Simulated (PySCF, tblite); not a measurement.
# SiH4O4: metal-cation adducts

Aim: compute the metal-cation adducts of SiH4O4 (`O[Si](O)(O)O`).

Programs: tblite 0.8.0 and PySCF 2.14.0, with routines of our own; each step states its level. All values are computed. Atoms count from 0.

## Step 1: The system as given

9 atoms, charge 0, multiplicity 1; geometry from: start built from the parent or by distance geometry.

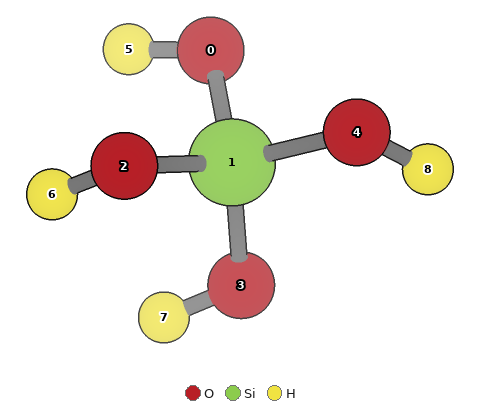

The starting geometry (oxygen red, silicon green, hydrogen yellow).

## Step 2: Geometry optimisation with GFN2-xTB

Job settings and geometry (Å):

```
{"job": {"kind": "relax", "xc": "GFN2-xTB", "basis": "xTB"}, "charge": 0, "multiplicity": 1}
O      0.343900     1.278600    -1.010800
Si     0.236200    -0.010700     0.084100
O     -0.613600     0.465400     1.491200
O     -0.476100    -1.306200    -0.747300
O      1.835200    -0.343600     0.645400
H     -0.554400     1.709100    -1.177200
H     -1.585100     0.542400     1.214400
H     -1.452000    -1.249300    -0.708800
H      2.293000    -1.073700     0.158600
```

On the command line:

```bash
$ OMP_NUM_THREADS=1 python redox_run.py task.json out
```

One launch serves the whole session: the jobs run in the order shown.

What it wrote:

```text
step      E/eV     max force
  0    -549.25842    3.062
  1    -549.68501    1.876
  2    -549.87309    1.280
  3    -549.90469    0.485
  4    -549.91450    0.331
  5    -549.92602    0.417
  6    -549.94277    0.455
  7    -549.95223    0.299
  8    -549.95839    0.241
  9    -549.96685    0.279
 10    -549.97706    0.432
 11    -549.98484    0.341
 12    -549.98919    0.174
 13    -549.99175    0.176
 14    -549.99395    0.200
 15    -549.99571    0.168
 16    -549.99629    0.062
 17    -549.99642    0.029
 18    -549.99650    0.032
 19    -549.99668    0.071
 20    -549.99699    0.109
 21    -549.99738    0.108
 22    -549.99767    0.063
 23    -549.99783    0.046
 24    -549.99799    0.063
 25    -549.99825    0.077
 26    -549.99863    0.098
 27    -549.99900    0.073
 28    -549.99929    0.059
 29    -549.99962    0.087
 30    -550.00022    0.125
 31    -550.00131    0.215
 32    -550.00286    0.260
 33    -550.00520    0.204
 34    -550.00381    0.417
 35    -550.00682    0.487
 36    -550.00818    0.139
 37    -550.00931    0.072
 38    -550.00870    0.574
 39    -550.01149    0.124
 40    -550.01293    0.125
 41    -549.93873    2.153
 42    -550.01585    0.102
 43    -550.01741    0.107
 44    -549.95019    1.943
 45    -550.01930    0.130
 46    -550.02107    0.116
 47    -549.86745    2.734
 48    -550.02251    0.111
 49    -550.02377    0.125
 50    -549.98334    1.868
 51    -550.02550    0.207
 52    -550.02654    0.289
 53    -550.02715    0.629
 54    -550.02759    0.453
 55    -550.02766    0.470
 56    -550.02778    0.482
 57    -550.02782    0.467
 58    -550.02785    0.443
 59    -550.02787    0.434
 60    -550.02789    0.432
 61    -550.02790    0.443
 62    -550.02790    0.451
 63    -550.02790    0.445
 64    -550.02790    0.448
 65    -550.02790    0.445
 66    -550.02790    0.446
 67    -550.02790    0.444
 68    -550.02790    0.442
 69    -550.02790    0.439
 70    -550.02790    0.434
 71    -550.02791    0.426
 72    -550.02792    0.413
 73    -550.02795    0.393
 74    -550.02803    0.367
 75    -550.02818    0.342
 76    -550.02842    0.340
 77    -550.02868    0.375
 78    -550.02884    0.408
 79    -550.02899    0.431
 80    -550.02928    0.434
 81    -550.02948    0.424
 82    -550.03096    0.357
 83    -550.03352    0.296
 84    -549.89188    2.475
 85    -550.03513    0.379
 86    -550.03647    0.325
 87    -549.95062    2.621
 88    -550.03877    0.229
 89    -550.04044    0.312
 90    -549.93154    2.006
 91    -550.04230    0.348
 92    -550.04387    0.349
 93    -549.90540    2.652
 94    -550.04590    0.359
 95    -550.04773    0.368
 96    -549.93572    2.559
 97    -550.05043    0.360
 98    -550.05281    0.381
 99    -549.92620    2.646
100    -550.05587    0.394
101    -550.05844    0.399
102    -549.93641    2.689
103    -550.06201    0.377
104    -550.06483    0.408
105    -549.96705    2.328
106    -550.06886    0.408
107    -550.07177    0.418
108    -550.05278    1.573
109    -550.07745    0.447
110    -550.08026    0.406
111    -550.07960    0.887
112    -550.08575    0.405
113    -550.08786    0.382
114    -550.09588    0.383
115    -550.09986    0.400
116    -550.10268    0.269
117    -550.10006    0.602
118    -550.10707    0.218
119    -550.11002    0.228
120    -549.94250    2.918
121    -550.11553    0.303
122    -550.12016    0.276
123    -550.10755    1.812
124    -550.13517    0.287
125    -550.14408    0.270
126    -550.09394    2.173
127    -550.15267    0.246
128    -550.15763    0.254
129    -550.15474    1.391
130    -550.16878    0.319
131    -550.17292    0.375
132    -550.17901    0.955
133    -550.18846    0.359
134    -550.19324    0.203
135    -550.19976    0.613
136    -550.20462    0.162
137    -550.20726    0.193
138    -550.21024    0.437
139    -550.21320    0.187
140    -550.21481    0.156
141    -550.21639    0.128
142    -550.21692    0.112
143    -550.21779    0.105
144    -550.21864    0.124
145    -550.21985    0.110
146    -550.22121    0.137
147    -550.22353    0.163
148    -550.22480    0.325
149    -550.22618    0.146
150    -550.22764    0.087
151    -550.22868    0.217
152    -550.22991    0.217
153    -550.23152    0.402
154    -550.23495    0.219
155    -550.23810    0.333
156    -550.24044    0.582
157    -550.24544    0.457
158    -550.24214    0.430
159    -550.25150    0.141
160    -550.25370    0.359
161    -550.25636    0.243
162    -550.26307    0.180
163    -550.26682    0.238
164    -550.27007    0.154
165    -550.27129    0.329
166    -550.27444    0.133
167    -550.27698    0.178
168    -550.27868    0.160
169    -550.27979    0.149
170    -550.28148    0.144
171    -550.28354    0.182
172    -550.28668    0.146
173    -550.28948    0.118
174    -550.29172    0.088
175    -550.29310    0.151
176    -550.29418    0.363
177    -550.29547    0.146
178    -550.29690    0.090
179    -550.29838    0.076
180    -550.29906    0.086
181    -550.29961    0.108
182    -550.30016    0.100
183    -550.30086    0.079
184    -550.30171    0.114
185    -550.30231    0.122
186    -550.30284    0.102
187    -550.30309    0.073
188    -550.30330    0.042
189    -550.30346    0.019
190    -550.30355    0.016
191    -550.30361    0.016
192    -550.30365    0.027
193    -550.30371    0.039
194    -550.30378    0.049
195    -550.30386    0.038
196    -550.30392    0.029
197    -550.30394    0.010
```

Step by step: (not every step is listed) (the energy doesn't fall at every step)

```tsv
step	energy from step 0 (eV)	largest force (eV/Å)
0	0.0000	3.0624
1	-0.4266	1.8758
2	-0.6147	1.2796
3	-0.6463	0.4846
4	-0.6561	0.3314
5	-0.6676	0.4171
6	-0.6843	0.4552
7	-0.6938	0.2992
8	-0.7000	0.2409
26	-0.7402	0.0984
44	-0.6918	1.9428
62	-0.7695	0.4510
80	-0.7709	0.4343
98	-0.7944	0.3811
116	-0.8443	0.2689
134	-0.9348	0.2025
152	-0.9715	0.2167
170	-1.0231	0.1439
188	-1.0449	0.0424
192	-1.0452	0.0266
193	-1.0453	0.0385
194	-1.0454	0.0492
195	-1.0454	0.0377
196	-1.0455	0.0292
197	-1.0455	0.0095
```

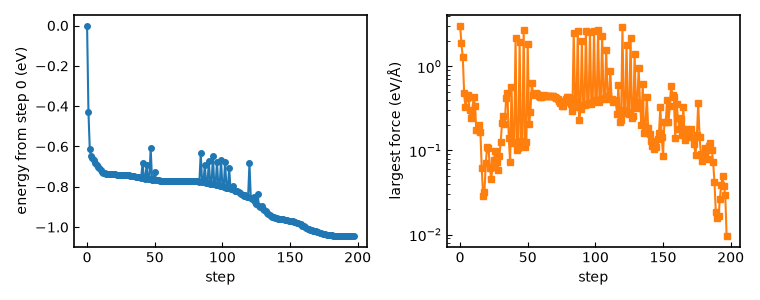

Energy and largest force along the relaxation.

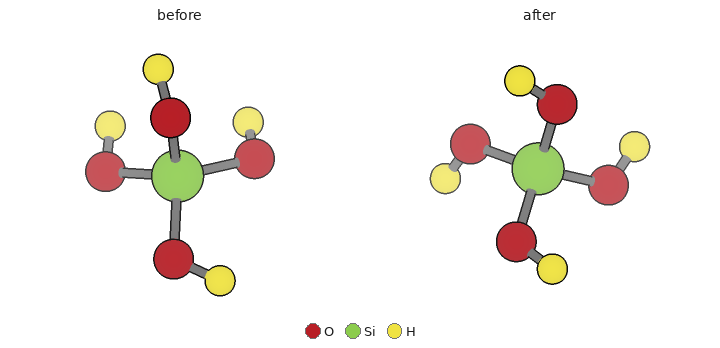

The geometry before (left) and after (right).

Distances of close pairs at the start and the end, largest changes first:

```tsv
bond	before (Å)	after (Å)	change (Å)
Si1–O4	1.727	1.625	-0.102
Si1–O2	1.711	1.625	-0.087
Si1–O3	1.696	1.625	-0.071
O0–Si1	1.695	1.625	-0.070
O2–H6	1.013	0.952	-0.061
O0–H5	1.010	0.953	-0.057
O4–H8	0.990	0.952	-0.037
O3–H7	0.978	0.952	-0.026
```

The final coordinates are the input of the step that follows.

## Step 3: Vibrational analysis with GFN2-xTB

Job settings and geometry (Å):

```
{"job": {"kind": "ir", "xc": "GFN2-xTB", "basis": "xTB"}, "charge": 0, "multiplicity": 1}
O     -0.141067     0.849100    -1.383230
Si     0.002509     0.000517    -0.005050
O     -1.011526     0.679016     1.067751
O     -0.314474    -1.548651    -0.378280
O      1.479268     0.022096     0.672413
H     -0.180007     1.799333    -1.329090
H     -0.924366     0.442809     1.986230
H     -1.052625    -1.736949    -0.949976
H      2.169410    -0.495284     0.268871
```

What it wrote:

```text
mode    cm-1     km/mol
  1     202.9      0.18
  2     209.7    108.65
  3     244.0     71.25
  4     245.5     70.77
  5     308.4      0.75
  6     311.5     26.78
  7     312.0     46.66
  8     312.4     27.19
  9     349.9    352.50
 10     776.3      0.00
 11     848.3    227.61
 12     849.2    224.38
 13     852.0     11.76
 14     854.4    205.03
 15     923.4    178.14
 16     971.4    503.81
 17     972.2    503.95
 18    3699.0     36.51
 19    3700.1     41.06
 20    3702.4     28.40
 21    3704.0      9.69
ZPE 145.640  H(298)-E 167.511  G(298)-E 67.942 kJ/mol  S 333.96 J/(mol K)
```

The strongest bands and the atoms that carry them (share of the mass-weighted mode):

```tsv
cm⁻¹	km/mol	atoms
210	108.7	O4 15 %, O2 15 %, O0 15 %, O3 15 %
350	352.5	O0 13 %, H5 13 %, O4 12 %, O3 12 %
848	227.6	H6 36 %, H7 35 %
849	224.4	H8 46 %, H5 25 %
854	205.0	H5 30 %, H8 19 %, H6 11 %
923	178.1	Si1 40 %
971	503.8	Si1 45 %, O4 18 %, O0 18 %
972	503.9	Si1 45 %, O2 18 %, O3 18 %
```

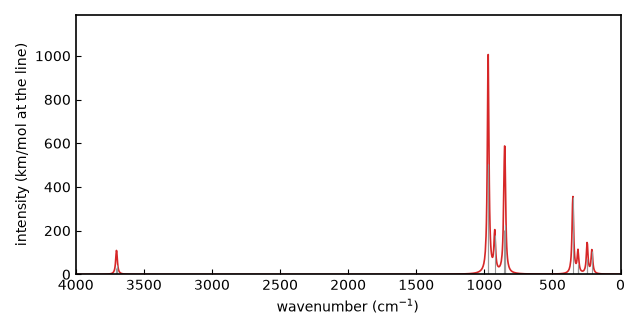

The infrared spectrum from these modes, unscaled. Lines are broadened to a width of 14 cm⁻¹ (Lorentzian).

## Step 4: Relaxing the molecule at PBE0-D3(BJ)/def2-SVP

Settings changed since step 3:

```diff
@@ -1,2 +1,2 @@
-{"job": {"kind": "ir", "xc": "GFN2-xTB", "basis": "xTB"}, "charge": 0, "multiplicity": 1}
+{"job": {"xc": "PBE0", "basis": "def2-SVP", "d3": "d3bj", "grid": 1, "kind": "geom"}, "charge": 0, "multiplicity": 1}
 O     -0.141067     0.849100    -1.383230
```

What it wrote:

```text
step   0  E = -592.22504687  max force = 0.014700
step   1  E = -592.22690418  max force = 0.001042
step   2  E = -592.22700940  max force = 0.000505
step   3  E = -592.22708586  max force = 0.000453
step   4  E = -592.22709468  max force = 0.000190
optimisation converged
```

It took 16 s on 1 thread of Arm Neoverse V1, shared host.

Step by step:

```tsv
step	energy from step 0 (eV)	largest force component (eV/Å)
0	0.0000	0.7559
1	-0.0505	0.0536
2	-0.0534	0.0260
3	-0.0555	0.0233
4	-0.0557	0.0098
```

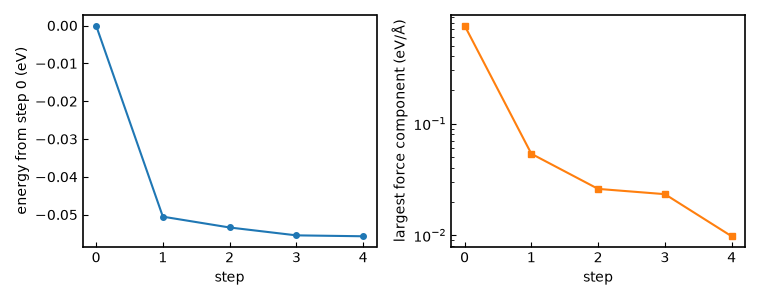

Energy and largest force along the relaxation.

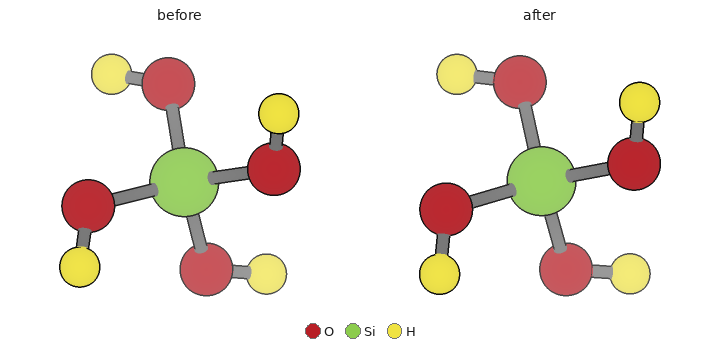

Before and after, at one scale.

Distances of close pairs at the start and the end, largest changes first:

```tsv
bond	before (Å)	after (Å)	change (Å)
Si1–O2	1.625	1.648	+0.023
Si1–O4	1.625	1.648	+0.023
Si1–O3	1.625	1.648	+0.023
O0–Si1	1.625	1.648	+0.023
O4–H8	0.952	0.962	+0.009
O2–H6	0.952	0.962	+0.009
O3–H7	0.952	0.962	+0.009
O0–H5	0.953	0.962	+0.009
```

The final coordinates are the input of the step that follows.

```tsv
at the end point	value
point group (found at 0.08 Å tolerance)	S4
rotational constants (GHz, main isotopes)	4.085, 4.083, 3.607
dipole moment (D)	0.01
```

## Step 5: Single point (SiH₄O₄): wB97X-D3(BJ)/def2-TZVP

Geometry: PBE0-D3(BJ)/def2-SVP.

Job settings and geometry (Å):

```
{"job": {"kind": "sp", "xc": "wB97X", "basis": "def2-TZVP", "d3": "d3bj", "grid": 2}, "charge": 0, "multiplicity": 1}
O     -0.125428     0.918891    -1.369168
Si     0.003651     0.001687    -0.006197
O     -1.005733     0.682528     1.104631
O     -0.345276    -1.543746    -0.459267
O      1.492376    -0.051971     0.698783
H     -0.291769     1.853126    -1.214130
H     -0.787224     0.487663     2.020541
H     -0.996402    -1.622333    -1.162418
H      2.088316    -0.712015     0.332972
```

What it wrote:

```text
coarse grid: 8448 points
cycle   1  E = -592.9921670430  dE =  6.408e-01  |g| = 1.150e+00  |ddm| = 2.316e+00
cycle   2  E = -593.0236940596  dE = -3.153e-02  |g| = 1.139e+00  |ddm| = 1.018e+00
cycle   3  E = -593.2235937129  dE = -1.999e-01  |g| = 4.462e-02  |ddm| = 4.984e-01
cycle   4  E = -593.2240566378  dE = -4.629e-04  |g| = 8.728e-03  |ddm| = 4.049e-02
cycle   5  E = -593.2240898381  dE = -3.320e-05  |g| = 1.228e-03  |ddm| = 1.601e-02
cycle   6  E = -593.2240907264  dE = -8.883e-07  |g| = 3.646e-04  |ddm| = 3.377e-03
final grid: 78248 points
cycle   7  E = -593.2328068489  dE = -3.829e-05  |g| = 4.609e-03  |ddm| = 1.259e-02
cycle   8  E = -593.2328073088  dE = -4.599e-07  |g| = 4.102e-03  |ddm| = 3.460e-03
cycle   9  E = -593.2328097631  dE = -2.454e-06  |g| = 3.152e-04  |ddm| = 1.766e-03
cycle  10  E = -593.2328097893  dE = -2.622e-08  |g| = 5.568e-05  |ddm| = 2.848e-04
cycle  11  E = -593.2328097908  dE = -1.467e-09  |g| = 1.846e-05  |ddm| = 9.086e-05
converged SCF energy = -593.2328097908
```

Wall time 12 s (1 thread of Arm Neoverse V1, shared host).

## Step 6: Optimising the geometry with GFN2-xTB

This step treats CsH4O4Si+, `O[Si](O)(O)O.[Cs+]`.

Job settings and geometry (Å):

```
{"job": {"kind": "relax", "xc": "GFN2-xTB", "basis": "xTB"}, "charge": 1, "multiplicity": 1}
O     -0.109200     0.912800    -1.374400
Si    -0.007100     0.010300    -0.029200
O     -0.988300     0.674900     1.107800
O     -0.347800    -1.529100    -0.479900
O      1.489200    -0.055800     0.710100
H     -0.302800     1.851400    -1.222900
H     -0.786800     0.493500     2.009500
H     -0.985000    -1.613300    -1.157400
H      2.097300    -0.718900     0.331700
Cs     0.187500     1.084100    -4.598500
```

What it wrote:

```text
step      E/eV     max force
  0    -545.71690    2.878
  1    -545.85773    0.760
  2    -545.87911    0.347
  3    -545.88813    0.315
  4    -545.91489    0.441
  5    -545.93292    0.545
  6    -545.95220    0.457
  7    -545.96461    0.327
  8    -545.97453    0.346
  9    -545.98398    0.379
 10    -545.99429    0.300
 11    -546.00317    0.296
 12    -546.00914    0.363
 13    -546.01453    0.329
 14    -546.02040    0.306
 15    -546.03320    0.352
 16    -546.04177    0.261
 17    -546.04695    0.208
 18    -546.04994    0.481
 19    -546.05459    0.196
 20    -546.06096    0.268
 21    -546.07016    0.452
 22    -546.07558    0.429
 23    -546.07870    0.259
 24    -546.08115    0.228
 25    -546.08600    0.150
 26    -546.09054    0.618
 27    -546.10003    0.229
 28    -546.10572    0.216
 29    -546.11000    0.256
 30    -546.11727    0.255
 31    -546.11863    0.776
 32    -546.12956    0.317
 33    -546.13370    0.183
 34    -546.13896    0.513
 35    -546.14315    0.249
 36    -546.14866    0.239
 37    -546.17574    0.336
 38    -546.19079    0.741
 39    -546.21137    0.514
 40    -546.21856    0.207
 41    -546.22281    0.256
 42    -546.22427    0.375
 43    -546.22859    0.185
 44    -546.23369    0.172
 45    -546.23824    0.189
 46    -546.24287    0.192
 47    -546.24614    0.120
 48    -546.24910    0.197
 49    -546.25111    0.125
 50    -546.25261    0.127
 51    -546.25415    0.132
 52    -546.25667    0.151
 53    -546.25894    0.187
 54    -546.26291    0.218
 55    -546.26613    0.147
 56    -546.26915    0.103
 57    -546.27107    0.153
 58    -546.27318    0.261
 59    -546.27475    0.316
 60    -546.27898    0.256
 61    -546.28201    0.204
 62    -546.28584    0.241
 63    -546.28736    0.128
 64    -546.28927    0.096
 65    -546.29253    0.183
 66    -546.29507    0.160
 67    -546.29739    0.123
 68    -546.29990    0.157
 69    -546.30379    0.240
 70    -546.31092    0.340
 71    -546.31598    0.520
 72    -546.31101    0.783
 73    -546.31990    0.394
 74    -546.32247    0.198
 75    -546.32612    0.124
 76    -546.32737    0.125
 77    -546.32948    0.129
 78    -546.33187    0.138
 79    -546.33509    0.137
 80    -546.33652    0.146
 81    -546.33787    0.119
 82    -546.33862    0.078
 83    -546.33944    0.087
 84    -546.34007    0.099
 85    -546.34054    0.099
 86    -546.34088    0.076
 87    -546.34109    0.046
 88    -546.34132    0.066
 89    -546.34170    0.083
 90    -546.34221    0.089
 91    -546.34271    0.078
 92    -546.34301    0.050
 93    -546.34318    0.057
 94    -546.34335    0.062
 95    -546.34364    0.054
 96    -546.34402    0.047
 97    -546.34430    0.043
 98    -546.34440    0.044
 99    -546.34445    0.025
100    -546.34451    0.024
101    -546.34458    0.029
102    -546.34473    0.046
103    -546.34501    0.078
104    -546.34549    0.094
105    -546.34613    0.077
106    -546.34664    0.049
107    -546.34689    0.037
108    -546.34699    0.052
109    -546.34712    0.062
110    -546.34745    0.094
111    -546.34822    0.124
112    -546.34941    0.149
113    -546.35043    0.112
114    -546.35120    0.115
115    -546.35158    0.039
116    -546.35176    0.047
117    -546.35193    0.083
118    -546.35208    0.061
119    -546.35227    0.036
120    -546.35237    0.036
121    -546.35245    0.049
122    -546.35252    0.038
123    -546.35259    0.031
124    -546.35262    0.022
125    -546.35264    0.028
126    -546.35268    0.028
127    -546.35276    0.036
128    -546.35287    0.033
129    -546.35303    0.031
130    -546.35314    0.028
131    -546.35318    0.021
132    -546.35320    0.009
```

Step by step: (not every step is listed)

```tsv
step	energy from step 0 (eV)	largest force (eV/Å)
0	0.0000	2.8783
1	-0.1408	0.7602
2	-0.1622	0.3469
3	-0.1712	0.3146
4	-0.1980	0.4415
5	-0.2160	0.5452
6	-0.2353	0.4573
7	-0.2477	0.3266
8	-0.2576	0.3461
19	-0.3377	0.1964
30	-0.4004	0.2555
41	-0.5059	0.2560
52	-0.5398	0.1513
63	-0.5705	0.1276
74	-0.6056	0.1982
85	-0.6236	0.0995
96	-0.6271	0.0466
107	-0.6300	0.0371
118	-0.6352	0.0607
127	-0.6359	0.0360
128	-0.6360	0.0333
129	-0.6361	0.0308
130	-0.6362	0.0280
131	-0.6363	0.0207
132	-0.6363	0.0095
```

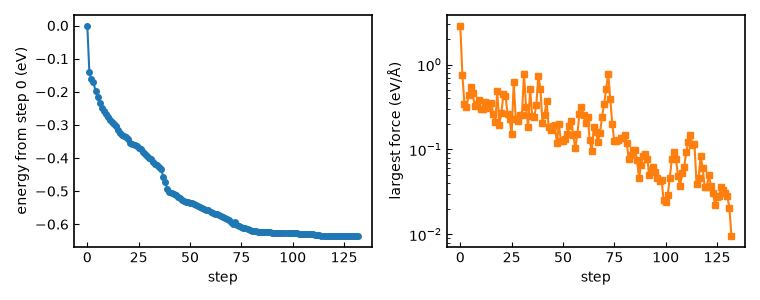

Energy and force, step by step.

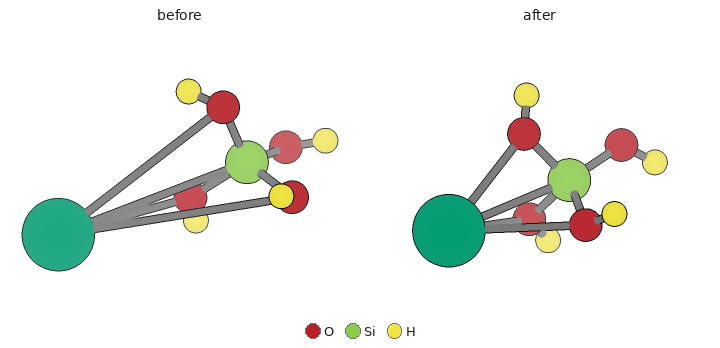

Before and after, at one scale.

Close pairs (by a distance rule), those that changed most:

```tsv
bond	before (Å)	after (Å)	change (Å)
O4–Cs9	5.583	3.184	-2.400
O3–Cs9	4.907	2.898	-2.009
Si1–Cs9	4.698	3.256	-1.442
O0–Cs9	3.242	2.880	-0.363
Si1–O4	1.670	1.635	-0.035
Si1–O2	1.642	1.609	-0.034
O3–H7	0.934	0.959	+0.025
O4–H8	0.976	0.957	-0.019
```

The final coordinates are the input of the step that follows.

## Step 7: Harmonic vibrations with GFN2-xTB

Job settings and geometry (Å):

```
{"job": {"kind": "ir", "xc": "GFN2-xTB", "basis": "xTB"}, "charge": 1, "multiplicity": 1}
O     -0.384994     1.410524    -1.195722
Si    -0.060441     0.086339    -0.282694
O     -0.811129    -0.025767     1.135489
O     -0.543801    -1.158115    -1.223507
O      1.574157     0.050189    -0.262040
H     -0.467596     2.254157    -0.749453
H     -0.643226     0.544321     1.880365
H     -1.364238    -1.581557    -0.963295
H      2.009036    -0.554388     0.339441
Cs     0.939342     0.084169    -3.381718
```

What it wrote:

```text
mode    cm-1     km/mol
  1      27.7      0.56
  2      49.0      1.04
  3      76.7      3.70
  4     191.1     43.64
  5     218.1     53.34
  6     236.5     31.14
  7     262.9    116.28
  8     312.1    147.16
  9     318.1     46.85
 10     322.5     29.20
 11     334.7    177.41
 12     376.2    132.96
 13     766.6    141.57
 14     775.8     97.54
 15     841.9    274.57
 16     862.2    232.90
 17     893.0    127.99
 18     897.7    147.32
 19     921.6    261.94
 20    1005.3    543.84
 21    3582.1     59.67
 22    3597.6     38.63
 23    3612.3     48.98
 24    3673.5     80.93
ZPE 144.479  H(298)-E 172.744  G(298)-E 50.509 kJ/mol  S 409.98 J/(mol K)
```

The strongest bands and the atoms that carry them (share of the mass-weighted mode):

```tsv
cm⁻¹	km/mol	atoms
312	147.2	Si1 21 %, O3 18 %, O2 16 %, O0 13 %
335	177.4	H7 60 %
767	141.6	H6 56 %, O2 21 %
842	274.6	H8 28 %, O0 24 %, O4 14 %, Si1 13 %
862	232.9	H5 32 %, O3 19 %, H7 15 %, O4 14 %
898	147.3	H7 46 %, H5 17 %, Si1 14 %
922	261.9	Si1 36 %, H5 23 %, O3 18 %
1005	543.8	Si1 44 %, O2 31 %
```

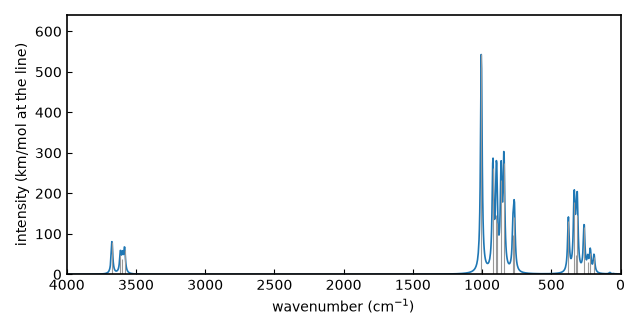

The infrared spectrum from these modes, unscaled. Lines are broadened to a width of 14 cm⁻¹ (Lorentzian).

[end of part 1 of 3]
